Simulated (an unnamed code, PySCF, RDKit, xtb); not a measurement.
# C2H2F2O+: a search for the lowest isomer, part 2 of 2

Given the formula C2H2F2O+ (charge +1, odd number of electrons) and nothing else, which arrangement of the atoms is the most stable in the gas at 298.15 K, and what are its properties?

xtb, the unnamed code and PySCF; isolated molecules.

## 10. The final energy

Single points at CCSD(T)/def2-SVP + MP2/def2-TZVPP - MP2/def2-SVP on the refined geometries decide the order.

c218b, CCSD(T)/def2-SVP:

Input file input.yaml:

```yaml
crystal:
  periodic: [false, false, false]
  atoms:
    - {symbol: C, position_ang: [-0.008840, -0.924844, -3.235248]}
    - {symbol: C, position_ang: [0.251766, 0.409032, -2.865553]}
    - {symbol: F, position_ang: [1.337746, 0.984564, -3.217202]}
    - {symbol: F, position_ang: [-0.564508, 1.103250, -2.173322]}
    - {symbol: O, position_ang: [-1.135477, -1.433197, -2.836717]}
    - {symbol: H, position_ang: [-1.270013, -2.363217, -3.119239]}
    - {symbol: H, position_ang: [0.718280, -1.477337, -3.826861]}
basis:
  gaussian:
    orbitals: def2-SVP
total_charge: 1
magnetization:
  spin_polarized: true
  initial_magnetization: 1
correlation:
  method: ccsd_t
  frozen_orbitals: {H: 0, C: 1, O: 1, F: 1}
scf:
  omitted_lower_state_checks: [cluster_reference]
```

Started as:

```sh
$ dft run input.yaml --threads 1 --pin off --max-ram 2610MiB --events-out events.jsonl --progress --plain --runs-dir runs
```

What it wrote (excerpt; [...] marks lines left out):

```text
Warning: RAYON_NUM_THREADS=1 ignored (pool sized by the plan → 1); use --threads N
Functional definition: HF
  name "HF"
[...]
785 factors; integrals over basis functions are off by at most 1.2e-3 eV
[...]
mean field -9524.39226027 eV, -350.0149596999 hartree, gradient 2.6e-6 eV, S^2 0.759846; 0 other end points of the search recorded, 0 dependent functions left out
5 core orbitals not correlated: weight in the atoms' cores, before any rotation towards them, 1.000 or more for the frozen orbitals, at most 0.000 for the correlated occupied ones
reference -9524.39226027 eV, -350.0149596999 hartree; 15, 14 occupied and 60, 61 virtual orbitals, 785 factors
second order -21.33646882 eV of doubles, -0.00000000 eV of singles
cycle   1  -21.28489137 eV  change    5.2e-2 eV  update   1.2e-1
[...]
cycle  11  -21.95618085 eV  change   -5.7e-6 eV  update   1.6e-5
perturbative correction -0.57355686 eV, -0.0210778260 hartree
Total energy: -9546.92199799 eV, -350.8429122899 hartree
Checks for a lower state left out: cluster_reference
```

Run time: 18 s. Hardware: 1 thread of Intel Xeon Platinum 8488C (Sapphire Rapids), shared host; peak memory 0.56 GiB.

## 11. c218b at MP2/def2-TZVPP

input.yaml: that of step 10 with these lines changed.

```diff
@@ -11,12 +11,5 @@
 basis:
-  gaussian:
-    orbitals: def2-SVP
+  gaussian: {orbitals: def2-TZVPP}
 total_charge: 1
-magnetization:
-  spin_polarized: true
-  initial_magnetization: 1
-correlation:
-  method: ccsd_t
-  frozen_orbitals: {H: 0, C: 1, O: 1, F: 1}
-scf:
-  omitted_lower_state_checks: [cluster_reference]
+magnetization: {spin_polarized: true, initial_magnetization: 1}
+correlation: {method: mp2, frozen_orbitals: {H: 0, C: 1, O: 1, F: 1}}
```

Started as:

```sh
$ dft run input.yaml --threads 1 --pin off --max-ram 2610MiB --events-out events.jsonl --progress --plain --runs-dir runs
```

What it wrote (excerpt; [...] marks lines left out):

```text
Warning: RAYON_NUM_THREADS=1 ignored (pool sized by the plan → 1); use --threads N
[... 2 set-up lines as earlier in the session ...]
[...]
1184 factors; integrals over basis functions are off by at most 6.3e-4 eV
[...]
mean field -9536.29965980 eV, -350.4525485615 hartree, gradient 6.3e-6 eV, S^2 0.760832; 0 other end points of the search recorded, 0 dependent functions left out
5 core orbitals not correlated: weight in the atoms' cores, before any rotation towards them, 1.000 or more for the frozen orbitals, at most 0.000 for the correlated occupied ones
reference -9536.29965980 eV, -350.4525485615 hartree; 15, 14 occupied and 163, 164 virtual orbitals, 1184 factors
second order -27.33027066 eV of doubles, -0.00000000 eV of singles
Total energy: -9563.62993046 eV, -351.4569174830 hartree
```

It took 5.7 s on 1 thread of Intel Xeon Platinum 8488C (Sapphire Rapids), shared host.

## 12. c308b at CCSD(T)/def2-SVP

Input file input.yaml:

```yaml
crystal:
  periodic: [false, false, false]
  atoms:
    - {symbol: C, position_ang: [0.064780, -0.516032, -0.725325]}
    - {symbol: C, position_ang: [1.061297, -0.305103, 0.261773]}
    - {symbol: F, position_ang: [-0.322307, 0.496131, -1.429310]}
    - {symbol: F, position_ang: [1.441990, -1.319101, 0.959124]}
    - {symbol: O, position_ang: [-0.443426, -1.674758, -0.920851]}
    - {symbol: H, position_ang: [-1.126531, -1.707527, -1.630055]}
    - {symbol: H, position_ang: [1.514354, 0.663682, 0.455097]}
basis:
  gaussian: {orbitals: def2-SVP}
total_charge: 1
magnetization: {spin_polarized: true, initial_magnetization: 1}
correlation: {method: ccsd_t, frozen_orbitals: {H: 0, C: 1, O: 1, F: 1}}
scf: {omitted_lower_state_checks: [cluster_reference]}
```

Started as:

```sh
$ dft run input.yaml --threads 1 --pin off --max-ram 2610MiB --events-out events.jsonl --progress --plain --runs-dir runs
```

What it wrote (excerpt; [...] marks lines left out):

```text
Warning: RAYON_NUM_THREADS=1 ignored (pool sized by the plan → 1); use --threads N
[... 2 set-up lines as earlier in the session ...]
[...]
784 factors; integrals over basis functions are off by at most 1.4e-3 eV
[...]
mean field -9524.45557967 eV, -350.0172866448 hartree, gradient 3.7e-6 eV, S^2 0.758610; 0 other end points of the search recorded, 0 dependent functions left out
5 core orbitals not correlated: weight in the atoms' cores, before any rotation towards them, 1.000 or more for the frozen orbitals, at most 0.000 for the correlated occupied ones
reference -9524.45557967 eV, -350.0172866448 hartree; 15, 14 occupied and 60, 61 virtual orbitals, 784 factors
second order -21.21624641 eV of doubles, -0.00000000 eV of singles
cycle   1  -21.17996681 eV  change    3.6e-2 eV  update   1.2e-1
[...]
cycle  11  -21.85614420 eV  change    1.3e-5 eV  update   1.9e-5
perturbative correction -0.56394552 eV, -0.0207246158 hartree
Total energy: -9546.87566939 eV, -350.8412097454 hartree
Checks for a lower state left out: cluster_reference
```

Wall time 18 s (1 thread of Intel Xeon Platinum 8488C (Sapphire Rapids), shared host); peak memory 0.56 GiB.

## 13. Free energies and the winner

Energies in kcal/mol from c218b; G adds the thermal terms to the CCSD(T)/def2-SVP + MP2/def2-TZVPP - MP2/def2-SVP energy. The columns left of the relaxed level are at the tight-binding geometries.

```tsv
label	SMILES	spin	GFN2-xTB	HF/STO-3G	r2SCAN-D4/def2-SVP	B3LYP/6-31G*	HF/def2-SVP	MP2/def2-SVP	CCSD(T)/def2-SVP + MP2/def2-TZVPP - MP2/def2-SVP	G	share at equilibrium	T1
c218b	O[CH+][C](F)F	doublet	0.0	0.0	0.0	0.0	0.0	0.0	0.0	0.0	53.2 %	0.019
c308b	O[C](F)[CH+]F	doublet	-2.1	1.4	1.2	1.7	-1.5	1.3	0.9	0.5	23.8 %	0.019
c308a	O[C](F)[CH+]F	doublet	-1.5	0.7	1.3	1.7	-1.4	1.5	1.0	0.6	20.9 %	0.019
c218a	O[CH+][C](F)F	doublet	-0.1	3.9	2.7	2.3	2.9	3.0	2.0	1.9	2.1 %	0.019
```

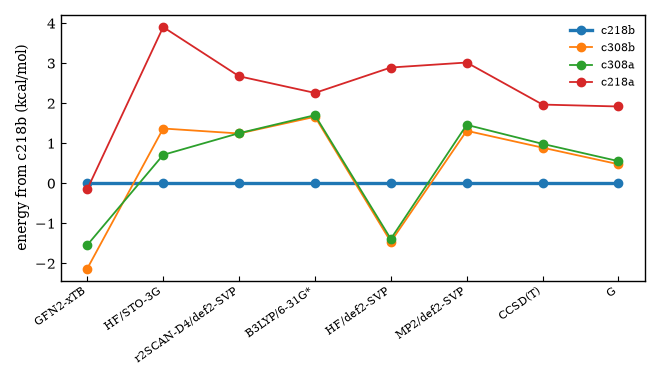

The finalists at each level, measured from c218b.

Lowest found: c218b, `O[CH+][C](F)F`, a doublet of point group Cs. Bond lengths: C1–C2 1.408 Å, C2–F3 1.278 Å, C2–F4 1.276 Å, C1–O5 1.299 Å, O5–H6 0.981 Å, C1–H7 1.088 Å. Angles: C1–C2–F3 120.8°, C1–C2–F4 122.6°, F3–C2–F4 116.6°, C2–C1–O5 116.8°, C2–C1–H7 120.0°, O5–C1–H7 123.2°, C1–O5–H6 113.7°.

```xyz
7

C    -0.0088   -0.9248   -3.2352
C     0.2518    0.4090   -2.8656
F     1.3377    0.9846   -3.2172
F    -0.5645    1.1033   -2.1733
O    -1.1355   -1.4332   -2.8367
H    -1.2700   -2.3632   -3.1192
H     0.7183   -1.4773   -3.8269
```

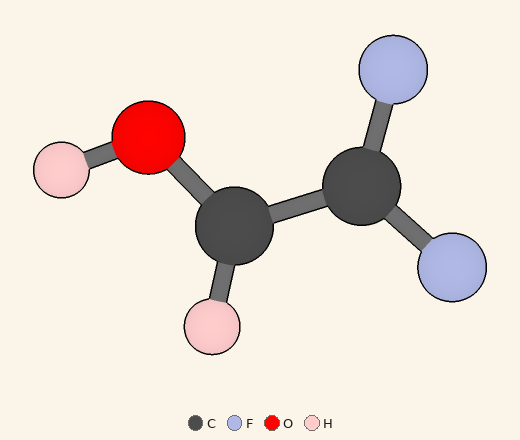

The lowest structure found, seen from a chosen angle (carbon dark grey, fluorine light blue, oxygen red, hydrogen pink).

## 14. Density, orbitals and dipole (PBE0/def2-TZVPD)

Input file input.yaml:

```yaml
crystal:
  periodic: [false, false, false]
  atoms:
    - symbol: C
      position_ang: [-0.008840, -0.924844, -3.235248]
    - symbol: C
      position_ang: [0.251766, 0.409032, -2.865553]
    - symbol: F
      position_ang: [1.337746, 0.984564, -3.217202]
    - symbol: F
      position_ang: [-0.564508, 1.103250, -2.173322]
    - symbol: O
      position_ang: [-1.135477, -1.433197, -2.836717]
    - symbol: H
      position_ang: [-1.270013, -2.363217, -3.119239]
    - symbol: H
      position_ang: [0.718280, -1.477337, -3.826861]
basis:
  gaussian: {orbitals: def2-TZVPD}
total_charge: 1
magnetization: {spin_polarized: true, initial_magnetization: 1}
hamiltonian: {xc: pbe0}
output: {forces: true, orbitals: {seedname: orbitals}}
```

Started as:

```sh
$ dft run input.yaml --threads 1 --pin off --max-ram 2610MiB --events-out events.jsonl --progress --plain --runs-dir runs
```

What it wrote (excerpt; [...] marks lines left out):

```text
Warning: RAYON_NUM_THREADS=1 ignored (pool sized by the plan → 1); use --threads N
Functional definition: PBE0
  name "PBE0"
[...]
1028 factors; their error is unknown
[...]
mean field -9571.68126438 eV, -351.7527985473 hartree, gradient 7.9e-5 eV, S^2 0.752953; 0 other end points of the search recorded, 0 dependent functions left out
[...]
reference -9571.68129998 eV, -351.7527998558 hartree; 20, 19 occupied and 192, 193 virtual orbitals, 1028 factors
[...]
Atom 2 at     1.337746     0.984564    -3.217202 Å, force    -0.737414    -0.323652     0.264247 eV/Å
Atom 3 at    -0.564508     1.103250    -2.173322 Å, force     0.604461    -0.415987    -0.475364 eV/Å
Atom 4 at    -1.135477    -1.433197    -2.836717 Å, force     0.601780    -0.014214    -0.321368 eV/Å
Atom 5 at    -1.270013    -2.363217    -3.119239 Å, force     0.073747     0.332693     0.087598 eV/Å
Atom 6 at     0.718280    -1.477337    -3.826861 Å, force    -0.013281     0.031337     0.018901 eV/Å
Dipole moment:    -0.019826    -0.911671    -0.335796 e Å
```

Wall time 9.9 s (1 thread of Intel Xeon Platinum 8488C (Sapphire Rapids), shared host).

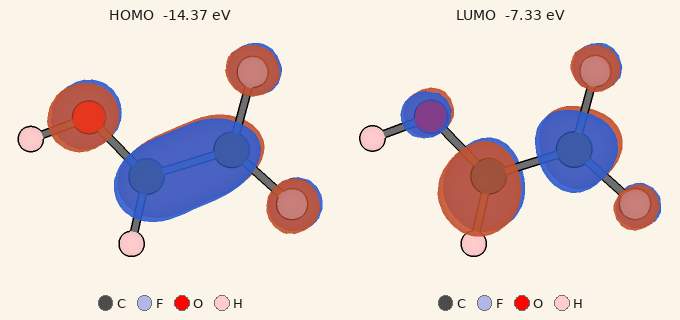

Frontier orbitals of this run (spin up), surfaces at ±0.2 Å^-3/2.

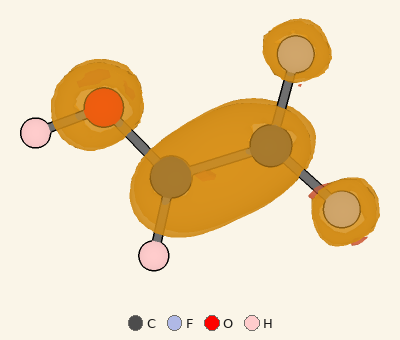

Spin density, surfaces at ±0.03 e/Å³.

## 15. Frequencies after a tight-binding relaxation (GFN2-xTB)

Input file start.xyz:

```xyz
7
c218b
C     -0.008840    -0.924844    -3.235248
C      0.251766     0.409032    -2.865553
F      1.337746     0.984564    -3.217202
F     -0.564508     1.103250    -2.173322
O     -1.135477    -1.433197    -2.836717
H     -1.270013    -2.363217    -3.119239
H      0.718280    -1.477337    -3.826861
```

Started as:

```sh
$ xtb start.xyz --gfn 2 --ohess tight --chrg 1 --uhf 1
```

What it wrote (excerpt; [...] marks lines left out):

```text
[...]
         ::                     SUMMARY                     ::
         :::::::::::::::::::::::::::::::::::::::::::::::::::::
         :: total energy             -18.250782272896 Eh    ::
         :: gradient norm              0.000072003286 Eh/a0 ::
         :: HOMO-LUMO gap              4.141563733621 eV    ::
         ::.................................................::
         :: SCC energy               -18.366482496137 Eh    ::
         :: -> isotropic ES            0.153383154046 Eh    ::
         :: -> anisotropic ES          0.000454762393 Eh    ::
         :: -> anisotropic XC         -0.007764796536 Eh    ::
         :: -> dispersion             -0.002154817397 Eh    ::
         :: repulsion energy           0.115700223241 Eh    ::
         :: add. restraining           0.000000000000 Eh    ::
         :: total charge               1.000000000000 e     ::
         :::::::::::::::::::::::::::::::::::::::::::::::::::::
[...]
          | TOTAL ENERGY              -18.250782272897 Eh   |
          | TOTAL ENTHALPY            -18.205786791735 Eh   |
          | TOTAL FREE ENERGY         -18.239678767753 Eh   |
          | GRADIENT NORM               0.000072111979 Eh/α |
[...]
```

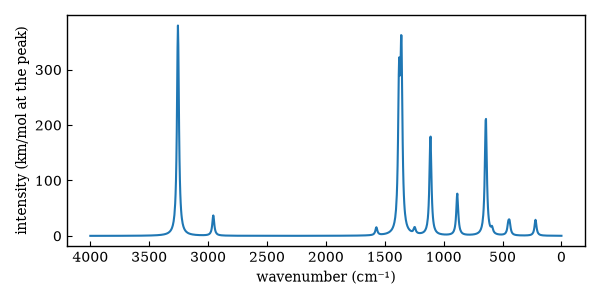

Harmonic infrared spectrum, unscaled, lines broadened by 10 cm⁻¹.

## 16. Electronic excitations (TD-B3LYP/def2-SVPD)

start.xyz: that of step 15 with these lines changed.

```diff
@@ -1,3 +1,3 @@
 7
-c218b
+C2H2F2O
 C     -0.008840    -0.924844    -3.235248
```

Input file job.py:

```python
from pyscf import gto, dft, tdscf

molecule = gto.M(
    atom='start.xyz',
    spin=1,
    charge=1,
    max_memory=1860,
    basis='def2-svpd',
    verbose=3,
)

ks = dft.UKS(molecule, xc='b3lyp')
ks = ks.density_fit(auxbasis='def2-universal-jkfit')
ks.max_cycle = 100
ks.grids.level = 2
ks.kernel()
if not ks.converged:
    ks = ks.newton().run(ks.mo_coeff, ks.mo_occ)

e_final = ks.e_tot
print('E(%s) = %.9f' % ('B3LYP', e_final))

td = tdscf.TDA(ks)
td.nstates = 5
td.kernel()
td.analyze()
roots = td.e * 27.211386
osc = td.oscillator_strength()
print('state   eV      nm      f')
for i, (w, f) in enumerate(zip(roots, osc), 1):
    print('%3d %9.4f %8.1f %9.5f' % (i, w, 1239.842 / w, f))
```

Started as:

```sh
$ OMP_NUM_THREADS=1 python job.py
```

What it wrote:

```text
WARN: HOMO -0.216224725927813 >= LUMO -0.216224725927813

converged SCF energy = -351.709478604053  <S^2> = 0.75226612  2S+1 = 2.0022648
E(B3LYP) = -351.709478604
Excitation energies (eV)
[4.65260918 5.41811257 6.21271782 6.35067859 6.42284902]

** Excitation energies and oscillator strengths **
state   eV      nm      f
  1    4.6526    266.5   0.00021
  2    5.4181    228.8   0.04281
  3    6.2127    199.6   0.00002
  4    6.3507    195.2   0.30933
  5    6.4228    193.0   0.00001
```

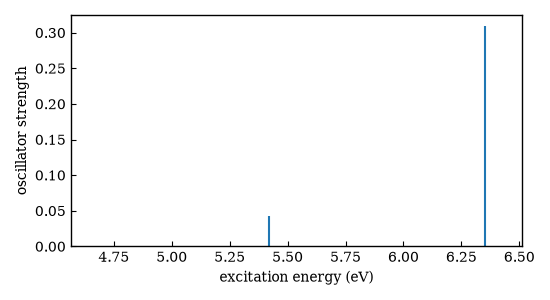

Vertical excitations as sticks.

The roots found:

```tsv
excited state	energy (eV)	strength
1	4.653	0.0002
2	5.418	0.0428
3	6.213	0.0000
4	6.351	0.3093
5	6.423	0.0000
```

## 17. One electron fewer at the same geometry (PBE0/def2-TZVPD)

Input file input.yaml:

```yaml
crystal:
  periodic: [false, false, false]
  atoms:
    - {symbol: C, position_ang: [-0.008840, -0.924844, -3.235248]}
    - {symbol: C, position_ang: [0.251766, 0.409032, -2.865553]}
    - {symbol: F, position_ang: [1.337746, 0.984564, -3.217202]}
    - {symbol: F, position_ang: [-0.564508, 1.103250, -2.173322]}
    - {symbol: O, position_ang: [-1.135477, -1.433197, -2.836717]}
    - {symbol: H, position_ang: [-1.270013, -2.363217, -3.119239]}
    - {symbol: H, position_ang: [0.718280, -1.477337, -3.826861]}
basis:
  gaussian: {orbitals: def2-TZVPD}
total_charge: 2
hamiltonian: {xc: {name: PBE0}}
```

Started as:

```sh
$ dft run input.yaml --threads 1 --pin off --max-ram 2610MiB --events-out events.jsonl --progress --plain --runs-dir runs
```

What it wrote (excerpt; [...] marks lines left out):

```text
Warning: RAYON_NUM_THREADS=1 ignored (pool sized by the plan → 1); use --threads N
[... 2 set-up lines as earlier in the session ...]
[...]
1028 factors; their error is unknown
[...]
mean field -9554.66203170 eV, -351.1273532823 hartree, gradient 7.5e-5 eV, S^2 0.000000; 0 other end points of the search recorded, 0 dependent functions left out
reference -9554.66205812 eV, -351.1273542535 hartree; 19, 19 occupied and 193, 193 virtual orbitals, 1028 factors
Total energy: -9554.66205812 eV, -351.1273542535 hartree
```

Run time: 4.5 s. Hardware: 1 thread of Intel Xeon Platinum 8488C (Sapphire Rapids), shared host.

Difference from the parent: 17.02 eV. Only this spin of the product was run; a higher spin can lie lower.

## 18. One electron more at the same geometry (PBE0/def2-TZVPD)

input.yaml: that of step 17 with these lines changed.

```diff
@@ -1 +1,4 @@
+basis:
+  gaussian:
+    orbitals: def2-TZVPD
 crystal:
@@ -10,5 +13,5 @@
     - {symbol: H, position_ang: [0.718280, -1.477337, -3.826861]}
-basis:
-  gaussian: {orbitals: def2-TZVPD}
-total_charge: 2
-hamiltonian: {xc: {name: PBE0}}
+scf:
+  lower_state_search: "off"
+hamiltonian:
+  xc: {name: PBE0}
```

Started as:

```sh
$ dft run input.yaml --threads 1 --pin off --max-ram 2610MiB --events-out events.jsonl --progress --plain --runs-dir runs
```

What it wrote (excerpt; [...] marks lines left out):

```text
Warning: RAYON_NUM_THREADS=1 ignored (pool sized by the plan → 1); use --threads N
[... 2 set-up lines as earlier in the session ...]
[...]
1028 factors; their error is unknown
[...]
mean field -9579.99004110 eV, -352.0581404598 hartree, gradient 3.2e-6 eV, S^2 0.000000; 0 other end points of the search recorded, 0 dependent functions left out
reference -9579.99008153 eV, -352.0581419456 hartree; 20, 20 occupied and 192, 192 virtual orbitals, 1028 factors
Total energy: -9579.99008153 eV, -352.0581419456 hartree
Checks for a lower state left out: stability, starts, cluster_reference, orbital_swaps, neighbouring_geometries, increment
```

Run time: 3.3 s. Hardware: 1 thread of Intel Xeon Platinum 8488C (Sapphire Rapids), shared host.

Parent less the species with the added electron: 8.31 eV.

## 19. The quartet at the same geometry (PBE0/def2-TZVPD)

input.yaml: that of step 18 with these lines changed.

```diff
@@ -1,4 +1 @@
-basis:
-  gaussian:
-    orbitals: def2-TZVPD
 crystal:
@@ -13,5 +10,6 @@
     - {symbol: H, position_ang: [0.718280, -1.477337, -3.826861]}
-scf:
-  lower_state_search: "off"
-hamiltonian:
-  xc: {name: PBE0}
+basis:
+  gaussian: {orbitals: def2-TZVPD}
+total_charge: 1
+magnetization: {spin_polarized: true, initial_magnetization: 3}
+hamiltonian: {xc: pbe0}
```

Started as:

```sh
$ dft run input.yaml --threads 1 --pin off --max-ram 2610MiB --events-out events.jsonl --progress --plain --runs-dir runs
```

What it wrote (excerpt; [...] marks lines left out):

```text
Warning: RAYON_NUM_THREADS=1 ignored (pool sized by the plan → 1); use --threads N
[... 2 set-up lines as earlier in the session ...]
[...]
1028 factors; their error is unknown
[...]
mean field -9563.30184549 eV, -351.4448605829 hartree, gradient 1.1e-5 eV, S^2 3.758740; 4 other end points of the search recorded, 0 dependent functions left out
reference -9563.30188475 eV, -351.4448620258 hartree; 21, 18 occupied and 191, 194 virtual orbitals, 1028 factors
Total energy: -9563.30188475 eV, -351.4448620258 hartree
```

Run time: 25 s. Hardware: 1 thread of Intel Xeon Platinum 8488C (Sapphire Rapids), shared host; peak memory 0.72 GiB.

It lies 8.38 eV above the doublet.

## 20. Stability of the SCF solution (PBE0/def2-SVP)

Input file run.py:

```python
# O[CH+][C](F)F
from pyscf import gto, dft

system = gto.M(
    atom=[
    ('C', (-0.008840, -0.924844, -3.235248)),
    ('C', (0.251766, 0.409032, -2.865553)),
    ('F', (1.337746, 0.984564, -3.217202)),
    ('F', (-0.564508, 1.103250, -2.173322)),
    ('O', (-1.135477, -1.433197, -2.836717)),
    ('H', (-1.270013, -2.363217, -3.119239)),
    ('H', (0.718280, -1.477337, -3.826861)),
],
    verbose=3,
    max_memory=1860,
    basis='def2-svp',
    spin=1,
    charge=1,
)

mf = dft.UKS(system, xc='pbe0')
mf = mf.density_fit(auxbasis='def2-universal-jkfit')
mf.grids.level = 3
mf.max_cycle = 100
mf.kernel()
if not mf.converged:
    mf = mf.newton().run(mf.mo_coeff, mf.mo_occ)

energy = mf.e_tot
print(f'total energy: {energy:.8f} hartree')
mo_i, mo_e, stable_i, stable_e = mf.stability(internal=True, external=True, return_status=True)
print('stable: internal', stable_i, 'external', stable_e)
```

Started as:

```sh
$ OMP_NUM_THREADS=1 python run.py
```

What it wrote:

```text
WARN: HOMO -0.212589241914041 >= LUMO -0.212589241914041

converged SCF energy = -351.334332598678  <S^2> = 0.75243533  2S+1 = 2.0024338
total energy: -351.33433260 hartree
<class 'pyscf.df.df_jk.DFUKS'> wavefunction is stable in the internal stability analysis
<class 'pyscf.df.df_jk.DFUKS'> wavefunction is stable in the real -> complex stability analysis
<class 'pyscf.df.df_jk.DFUKS'> wavefunction has an UHF/UKS -> GHF/GKS instability
stable: internal True external False
```

The stability test raises a flag; for an open shell a flag towards a general spinor solution can be the free rotation of the spin.

## 21. Results

What follows sums up all 2 parts.

| quantity | value |
| --- | --- |
| lowest structure found | O[CH+][C](F)F, doublet, Cs |
| next finalist | O[C](F)[CH+]F, doublet, 0.5 kcal/mol higher in G |
| share at equilibrium, among the finalists | 53.2 % |
| funnel | 51 starts, 28 minima at GFN2-xTB, 8 screening runs, 1 rescued, 4 relaxed, 4 ranked |
| harmonic wavenumbers, lowest and highest (B3LYP/6-31G*) | 231 and 3633 cm⁻¹ |
| rotational constants, same geometry | 0.3541, 0.1359, 0.09823 cm⁻¹ |
| HOMO energy (highest over α and β) (PBE0/def2-TZVPD) | -14.37 eV |
| LUMO energy (lowest over α and β) (PBE0/def2-TZVPD) | -10.80 eV |
| lowest excitation (TD-B3LYP/def2-SVPD) | 4.65 eV (f = 0.000) |
| strongest of the states computed, same level | 6.35 eV (f = 0.309) |
| vertical ionisation energy (to the singlet ion of charge +2) | 17.02 eV |
| vertical recombination energy (electron added) | 8.31 eV |
| vertical quartet less doublet | +8.38 eV |

What this shows: The lowest structure found is `O[CH+][C](F)F`. Its margin of 0.5 kcal/mol is inside the likely error of CCSD(T)/def2-SVP + MP2/def2-TZVPP - MP2/def2-SVP with harmonic terms (about 1.5 kcal/mol), so the order of the first two is not settled. HF/STO-3G, r2SCAN-D4/def2-SVP, B3LYP/6-31G* and MP2/def2-SVP already put its bonding pattern lowest among the structures in one piece; GFN2-xTB and HF/def2-SVP favour the doublet O[C](F)[CH+]F. 2 minima inside the window were never screened. The stability test raises a flag; for an open shell a flag towards a general spinor solution can be the free rotation of the spin. Lowest found is not proven lowest: the search is finite, and each finalist counts with one conformer. Patterns outside the rules of the enumeration were met only by chance.
